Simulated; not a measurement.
System: (6,0) GaN nanotube.

The structure is that after relaxation.

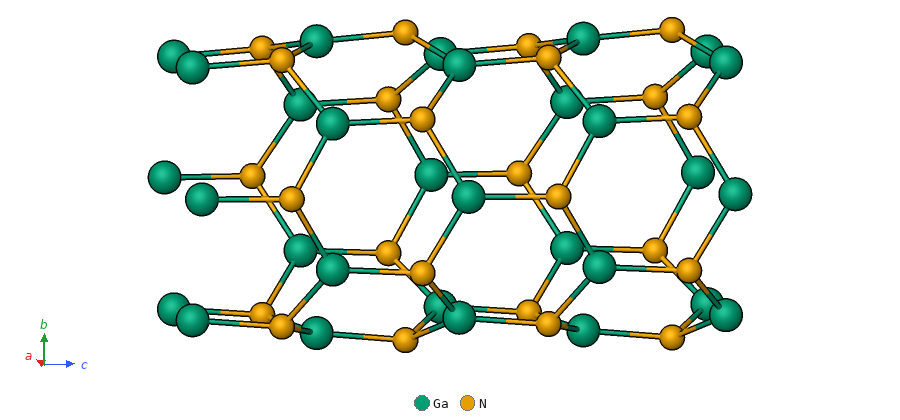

The structure (gallium teal, nitrogen orange). 1×1×2 cells are drawn. Some periodic images of atoms are drawn too.

The cell holds 24 atoms: 12 Ga and 12 N. Its edges and angles: a = 12.920 Å, b = 12.920 Å, c = 5.606 Å, α = 90.0°, β = 90.0°, γ = 90.0°. Vacuum lies along a and b. The structure's axis is c.

```xyz
24
Lattice="12.9200 0.0000 0.0000 0.0000 12.9200 0.0000 0.0000 0.0000 5.6058" Properties=species:S:1:pos:R:3
Ga    3.4092    6.4599    5.6068
Ga    4.9343    9.1022    5.6068
Ga    4.9343    3.8175    5.6068
Ga    7.9855    9.1022    5.6068
Ga    7.9855    3.8175    5.6068
Ga    9.5105    6.4599    5.6068
N     3.2444    6.4599    1.8676
N     4.8518    9.2451    1.8677
N     4.8518    3.6746    1.8677
N     8.0679    9.2451    1.8677
N     8.0679    3.6746    1.8677
N     9.6754    6.4599    1.8676
Ga    3.8175    7.9855    2.8038
Ga    3.8175    4.9343    2.8038
Ga    6.4599    9.5105    2.8039
Ga    6.4599    3.4092    2.8039
Ga    9.1022    7.9855    2.8038
Ga    9.1022    4.9343    2.8038
N     3.6746    8.0679    4.6706
N     3.6746    4.8518    4.6706
N     6.4599    9.6754    4.6705
N     6.4599    3.2444    4.6705
N     9.2451    8.0679    4.6706
N     9.2451    4.8518    4.6706
```

Method: DFT PBE, plane waves, PAW; relaxation at a fixed period. Run with stretch 1.02, cutoff 420 eV, 1×1×11 k-mesh, Fermi-Dirac occupations, smearing width 0.05 eV, PAW set soft 2. Values taken over the cell's volume include its vacuum.

**Question.** What does the calculation give for the electronic bands?

The 216 valence electrons fill 108 bands exactly, which allows a gap. The path shows a direct gap of 1.70 eV (valence top at Γ, conduction bottom at Γ).

The electronic bands at the labelled points (eV, zero at the Fermi level; v1 is the highest filled band, c1 the lowest empty one):

| point | v4 | v3 | v2 | v1 | c1 | c2 | c3 | c4 |
| --- | --- | --- | --- | --- | --- | --- | --- | --- |
| Γ | -1.11 | -1.11 | -0.89 | -0.89 | 0.81 | 2.11 | 2.11 | 2.23 |
| Z | -1.50 | -1.50 | -1.06 | -1.06 | 2.70 | 2.70 | 3.06 | 3.06 |

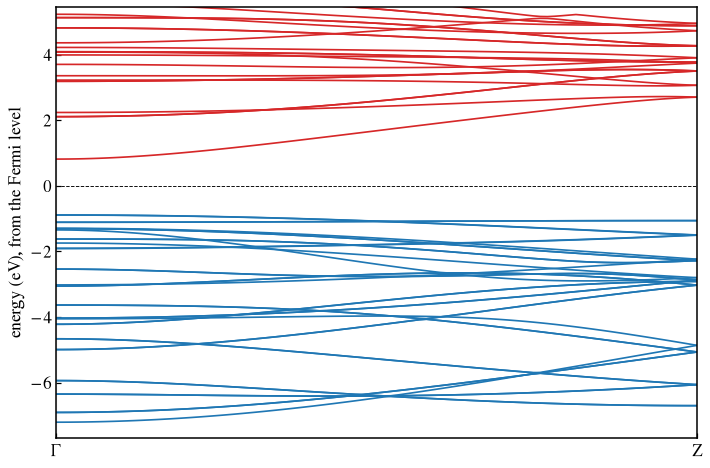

Electronic bands along the path; lines of filled and empty bands in two colours.

Run time: 6.4 min on 4 threads of Arm Neoverse V1, shared host (relaxation of atoms and bands, PBE, GaN, 24 atoms, k-mesh 1×1×11, cutoff 420 eV).

[Logs are printed without paths, hosts, clocks, repeated set-up lines and the standing remarks that a program may print on its own settings, such as how far it seeks lower states.]

[Hosts, paths, dates, database ids (printed as entryN), source tags and the programs' standing remarks are cut or masked in the printed files.]
